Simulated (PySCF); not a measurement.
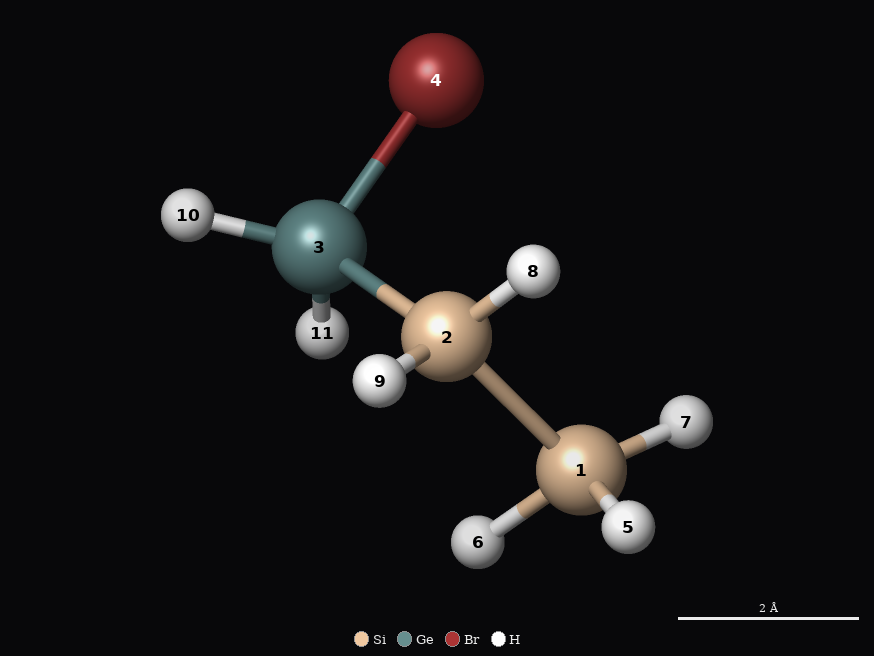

Orthographic view with a scale bar. Geometry: a frame of a GFN2-xTB molecular-dynamics simulation, not a minimum.

Write Cartesian coordinates in Å in the frame of the picture: x to the right, y up, z towards the viewer, origin at the mean of the atomic positions.

```xyz
11
BrGeH7Si2
Si   1.42  -1.37  -0.08
Si  -0.09   0.12   1.05
Ge  -1.51   1.12  -0.70
Br  -0.20   2.98  -1.47
H    1.94  -2.00   1.19
H    0.26  -2.17  -0.86
H    2.59  -0.83  -0.79
H    0.88   0.85   1.86
H   -0.84  -0.37   2.14
H   -2.98   1.48  -0.55
H   -1.48   0.17  -1.79
```

The PBE0/pcSseg-1 NMR shielding run behind this (11 atoms in its input) needed 52 s of wall time on one thread (processor not recorded).
